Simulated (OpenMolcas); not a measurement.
**AlHCl2 (SMILES [Cl][AlH][Cl]), step by step**

Aim: a single-point energy (UHF/STO-3G), then the energy (CASSCF(2,2)/STO-3G), then the energy (CASPT2(2,2)/STO-3G), then a single-point energy (SC-NEVPT2(2,2)/STO-3G), then a single-point energy (MRCI(2,2)/STO-3G) of AlHCl2. 

The calculation is run with OpenMolcas 26.06.

2 further runs of the same task are left out: 1 for a known fault of the program, 1 set aside as unsound or not needed.

## (1) The structure to begin with

AlHCl2 has 4 atoms, charge 0, and is taken as a singlet. As SMILES, `[Cl][AlH][Cl]`. The Al2–H4 distance was set to 2.663 Å, away from the relaxed value. At this shape a bond of the SMILES string is far longer than usual.

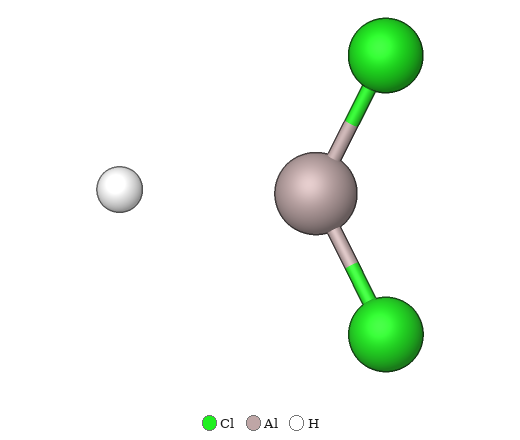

Viewed from a chosen angle; chlorine green, aluminium light grey, hydrogen white.

## (2) The energy at UHF/STO-3G (run 1)

File struct.xyz:

```xyz
4

Cl    -2.141540     0.042721     1.608311
Al    -0.831720    -0.602079     0.207951
Cl    -1.027070    -2.336049    -0.815729
H      1.282300     0.928070    -0.320760
```

File step1.input:

```
>>> EXPORT MOLCAS_PRINT=2
&GATEWAY
BasLib
$CurrDir
Coord
struct.xyz
Basis
STO-3G
Group
NoSym
&SEWARD
&SCF
UHF
Scramble
0.25
PrOrbitals
1 1
```

The basis set STO-3G is read from a file made from the Basis Set Exchange's data (not shown).

On the command line:

```bash
$ export MOLCAS_MEM=1860
$ pymolcas step1.input > step1.log
```

Log:

```text
--- Start Module: gateway ---
[...]
--- Stop Module: gateway /rc=_RC_ALL_IS_WELL_ ---
--- Start Module: seward ---
[...]
      Basis functions           28
--- Stop Module: seward /rc=_RC_ALL_IS_WELL_ ---
[...]
--- Start Module: scf ---
[...]
       Convergence after  15 Iterations
[...]
::    Total SCF energy                              -1148.7824378115
[...]
      Total spin, S                                     0.5628676602
[...]
      Total electronic charge=   48.000000
      Total            charge=   -0.000000
[...]
      Dipole Moment (debye):
      Origin of the operator (angstrom)=   -1.3474   -0.9753    0.3370
                   X=  2.3925E+00               Y=  1.7313E+00               Z= -5.9869E-01           Total=  3.0133E+00
      Quadrupole Moment (debye*angstrom):
[...]
--- Stop Module: scf /rc=_RC_ALL_IS_WELL_ ---
[...]
```

It took 6 s on 1 thread of AMD EPYC 7R43 (Zen 3), shared host; peak memory 0.37 GiB.

## (3) The energy at CASSCF(2,2)/STO-3G (run 2)

struct.xyz is that of step 2.

File step2.input:

```
* AlCl2H CASSCF

&GATEWAY
  BASLIB = $CurrDir
  COORD = struct.xyz
  BASIS = STO-3G
  GROUP = NoSym

&SEWARD

&RASSCF
  FILEORB = $CurrDir/step1.UnaOrb
  SPIN = 1
  NACTEL = 2 0 0
  INACTIVE = 23
  RAS2 = 2
  ORBLISTING = Nothing
  ORBAPPEAR = Compact
```

The basis set STO-3G is read from a file made from the Basis Set Exchange's data (not shown).

On the command line:

```bash
$ export MOLCAS_MEM=1860
$ pymolcas step2.input > step2.log
```

Log:

```text
--- Start Module: gateway ---
[...]
--- Stop Module: gateway /rc=_RC_ALL_IS_WELL_ ---
--- Start Module: seward ---
[...]
      Basis functions           28
--- Stop Module: seward /rc=_RC_ALL_IS_WELL_ ---
[...]
--- Start Module: rasscf ---
[...]
      Number of active orbitals                  2
[...]
      Spin quantum number                      0.0
[...]
      Active orbitals                            2
[...]
      Number of CSFs                             3
[...]
      Number of root(s) required                 1
[...]
      Convergence after  7 iterations
[...]
      printout of CI-coefficients larger than  0.05 for root  1
      energy=   -1148.799303
      conf/sym  11     Coeff  Weight
             1  20  -0.88957 0.79134
             3  02   0.45679 0.20866
      Natural orbitals and occupation numbers for root  1
      sym 1:   1.582684   0.417316
      ************************************************************************************************************************
      *                                                    Final results                                                     *
[...]
::    RASSCF root number  1 Total energy:  -1148.79930321
[...]
      Total electronic charge=   48.000000
      Total            charge=   -0.000000
[...]
      Dipole Moment (debye):
      Origin of the operator (angstrom)=   -1.3474   -0.9753    0.3370
                   X=  2.1950E+00               Y=  1.5883E+00               Z= -5.4934E-01           Total=  2.7645E+00
      Quadrupole Moment (debye*angstrom):
[...]
--- Stop Module: rasscf /rc=_RC_ALL_IS_WELL_ ---
[...]
```

It took 5.7 s on 1 thread of AMD EPYC 7R43 (Zen 3), shared host; peak memory 0.36 GiB.

## (4) A single-point energy at CASPT2(2,2)/STO-3G (run 3)

struct.xyz is that of step 3.

File step3.inp:

```
&GATEWAY
BasLib=$CurrDir
Coord=struct.xyz
Basis=STO-3G
Group=NoSym
&SEWARD
&RASSCF
FileOrb=$CurrDir/step2.RasOrb
Spin=1
Nactel=2 0 0
Inactive=23
Ras2=2
OrbListing=Nothing
OrbAppear=Compact
&CASPT2
Imaginary=0.1
Frozen=15
```

The basis set STO-3G is read from a file made from the Basis Set Exchange's data (not shown).

On the command line:

```bash
$ export MOLCAS_MEM=1860
$ pymolcas step3.inp > step3.log
```

Log:

```text
--- Start Module: gateway ---
[...]
--- Stop Module: gateway /rc=_RC_ALL_IS_WELL_ ---
[...]
      Basis functions           28
[...]
--- Start Module: rasscf ---
[...]
      Number of active orbitals                  2
[...]
      Spin quantum number                      0.0
[...]
      Active orbitals                            2
[...]
      Number of CSFs                             3
[...]
      Number of root(s) required                 1
[...]
      Convergence after  4 iterations
[...]
      printout of CI-coefficients larger than  0.05 for root  1
      energy=   -1148.799303
      conf/sym  11     Coeff  Weight
             1  20  -0.88957 0.79134
             3  02   0.45679 0.20866
      Natural orbitals and occupation numbers for root  1
      sym 1:   1.582682   0.417318
      ************************************************************************************************************************
      *                                                    Final results                                                     *
[...]
::    RASSCF root number  1 Total energy:  -1148.79930321
[...]
      Total electronic charge=   48.000000
      Total            charge=   -0.000000
[...]
      Dipole Moment (debye):
      Origin of the operator (angstrom)=   -1.3474   -0.9753    0.3370
                   X=  2.1950E+00               Y=  1.5883E+00               Z= -5.4935E-01           Total=  2.7645E+00
      Quadrupole Moment (debye*angstrom):
[...]
--- Stop Module: rasscf /rc=_RC_ALL_IS_WELL_ ---
[...]
--- Start Module: caspt2 ---
[...]
 ###    WARNING: User changed nr of frozen orbitals.                         ###
 ###############################################################################
[...]
      E2 (Variational):          -0.0215675827
      Total energy:           -1148.8208707902
[...]
      Reference weight:           0.98687
[...]
::    CASPT2 Root  1     Total energy:  -1148.82087079
[...]
--- Stop Module: caspt2 /rc=_RC_ALL_IS_WELL_ ---
[...]
```

Run time: 5.7 s. Hardware: 1 thread of AMD EPYC 7R43 (Zen 3), shared host; peak memory 0.36 GiB.

## (5) A single-point energy at SC-NEVPT2(2,2)/STO-3G (run 4)

struct.xyz is that of step 4.

File step4.input:

```
>>> EXPORT MOLCAS_PRINT=2
&gateway
baslib=$CurrDir
coord=struct.xyz
basis=STO-3G
group=NoSym
&seward
&rasscf
fileorb=$CurrDir/step2.RasOrb
spin=1
nactel=2 0 0
inactive=23
ras2=2
orblisting=Nothing
orbappear=Compact
&caspt2
sc-nevpt2
frozen=15
```

The basis set STO-3G is read from a file made from the Basis Set Exchange's data (not shown).

On the command line:

```bash
$ export MOLCAS_MEM=1860
$ pymolcas step4.input > step4.log
```

Log:

```text
--- Start Module: gateway ---
[...]
--- Stop Module: gateway /rc=_RC_ALL_IS_WELL_ ---
[...]
      Basis functions           28
[...]
--- Start Module: rasscf ---
[...]
      Number of active orbitals                  2
[...]
      Spin quantum number                      0.0
[...]
      Active orbitals                            2
[...]
      Number of CSFs                             3
[...]
      Number of root(s) required                 1
[...]
      Convergence after  4 iterations
[...]
      printout of CI-coefficients larger than  0.05 for root  1
      energy=   -1148.799303
      conf/sym  11     Coeff  Weight
             1  20  -0.88957 0.79134
             3  02   0.45679 0.20866
      Natural orbitals and occupation numbers for root  1
      sym 1:   1.582682   0.417318
      ************************************************************************************************************************
      *                                                    Final results                                                     *
[...]
::    RASSCF root number  1 Total energy:  -1148.79930321
[...]
      Total electronic charge=   48.000000
      Total            charge=   -0.000000
[...]
      Dipole Moment (debye):
      Origin of the operator (angstrom)=   -1.3474   -0.9753    0.3370
                   X=  2.1950E+00               Y=  1.5883E+00               Z= -5.4935E-01           Total=  2.7645E+00
      Quadrupole Moment (debye*angstrom):
[...]
--- Stop Module: rasscf /rc=_RC_ALL_IS_WELL_ ---
[...]
--- Start Module: caspt2 ---
[...]
 ###    WARNING: User changed nr of frozen orbitals.                         ###
 ###############################################################################
[...]
      E2 (Variational):          -0.0209596036
[...]
      E2 (Variational):          -0.0209351080
      Total energy:           -1148.8202383156
[...]
      Reference weight:           0.98756
[...]
::    SC-NEVPT2 Root  1     Total energy:  -1148.82023832
[...]
--- Stop Module: caspt2 /rc=_RC_ALL_IS_WELL_ ---
[...]
```

Run time: 5.4 s. Hardware: 1 thread of AMD EPYC 7R43 (Zen 3), shared host; peak memory 0.37 GiB.

## (6) The energy at MRCI(2,2)/STO-3G (run 5)

struct.xyz is that of step 5.

File step5.input:

```
* AlCl2H MRCI
&GATEWAY
BASLIB=$CurrDir
COORD=struct.xyz
BASIS=STO-3G
GROUP=NoSym
&SEWARD
&RASSCF
FILEORB=$CurrDir/step2.RasOrb
SPIN=1
NACTEL=2 0 0
INACTIVE=23
RAS2=2
ORBLISTING=Nothing
ORBAPPEAR=Compact
&MOTRA
LUMORB
FROZEN=15
&GUGA
ELECTRONS=18
SPIN=1
INACTIVE=8
ACTIVE=2
CIALL=1
&MRCI
SDCI
```

The basis set STO-3G is read from a file made from the Basis Set Exchange's data (not shown).

On the command line:

```bash
$ export MOLCAS_MEM=1860
$ pymolcas step5.input > step5.log
```

Log:

```text
--- Start Module: gateway ---
[...]
--- Stop Module: gateway /rc=_RC_ALL_IS_WELL_ ---
[...]
      Basis functions           28
[...]
      Number of active orbitals                  2
[...]
      Spin quantum number                      0.0
[...]
      Active orbitals                            2
[...]
      Number of CSFs                             3
[...]
      Number of root(s) required                 1
[...]
      Convergence after  4 iterations
[...]
      printout of CI-coefficients larger than  0.05 for root  1
      energy=   -1148.799303
      conf/sym  11     Coeff  Weight
             1  20  -0.88957 0.79134
             3  02   0.45679 0.20866
      Natural orbitals and occupation numbers for root  1
      sym 1:   1.582682   0.417318
      ************************************************************************************************************************
      *                                                    Final results                                                     *
[...]
::    RASSCF root number  1 Total energy:  -1148.79930321
[...]
      Dipole Moment (debye):
      Origin of the operator (angstrom)=   -1.3474   -0.9753    0.3370
                   X=  2.1950E+00               Y=  1.5883E+00               Z= -5.4935E-01           Total=  2.7645E+00
      Quadrupole Moment (debye*angstrom):
[...]
      *** WARNING: Default frozen orbitals is overwritten by user input.
      *** Default values:  12
[...]
--- Start Module: guga ---
[...]
--- Stop Module: guga /rc=_RC_ALL_IS_WELL_ ---
--- Start Module: mrci ---
[...]
       (But an ACPF correction will be computed)
       USE THE DEFAULT ACPF G-VALUE GFAC=  0.11111111111111110
[...]
                      CI ENERGY: -1148.82607930
[...]
                ACPF CORRECTION:    -0.00058462
[...]
      Total electronic charge=   48.000000
      Total            charge=   -0.000000
[...]
     ACPF CORRECTION:     -0.00058462
[...]
  CI State   1     Total energy:  -1148.82607930     QDav:     -0.00065950     QACPF:     -0.00058462
[...]
--- Stop Module: mrci /rc=_RC_ALL_IS_WELL_ ---
[...]
```

Run time: 6.6 s. Hardware: 1 thread of AMD EPYC 7R43 (Zen 3), shared host; peak memory 0.37 GiB.

## (7) Outcome

```
                                                    quantity           value
                             run 1, UHF/STO-3G: total energy  -1148.78244 Eh
                            run 1, UHF/STO-3G: dipole moment          3.01 D
                              run 1, UHF/STO-3G: HOMO energy        -6.75 eV
                              run 1, UHF/STO-3G: LUMO energy         5.06 eV
                            run 1, UHF/STO-3G: HOMO–LUMO gap        11.81 eV
                                     run 1, UHF/STO-3G: ⟨S²⟩           0.880
                     run 2, CASSCF(2,2)/STO-3G: total energy  -1148.79930 Eh
   run 2, CASSCF(2,2)/STO-3G: dipole moment (CASSCF density)          2.76 D
                     run 3, CASPT2(2,2)/STO-3G: total energy  -1148.82087 Eh
   run 3, CASPT2(2,2)/STO-3G: dipole moment (CASSCF density)          2.76 D
                  run 4, SC-NEVPT2(2,2)/STO-3G: total energy  -1148.82024 Eh
run 4, SC-NEVPT2(2,2)/STO-3G: dipole moment (CASSCF density)          2.76 D
                       run 5, MRCI(2,2)/STO-3G: total energy  -1148.82608 Eh
     run 5, MRCI(2,2)/STO-3G: dipole moment (CASSCF density)          2.76 D
```

In words: ⟨S²⟩ (run 1, UHF/STO-3G) is 0.88 where a pure singlet has 0.00: the reference is spin-contaminated. Mulliken charges (run 1, UHF/STO-3G) run from -0.48 on Cl1 to +0.99 on Al2; they depend strongly on the basis. Mulliken charges (run 2, CASSCF(2,2)/STO-3G) run from -0.47 on Cl1 to +1.00 on Al2. Mulliken charges (run 4, SC-NEVPT2(2,2)/STO-3G) of the CASSCF density run from -0.47 on Cl1 to +1.00 on Al2; they depend strongly on the basis.
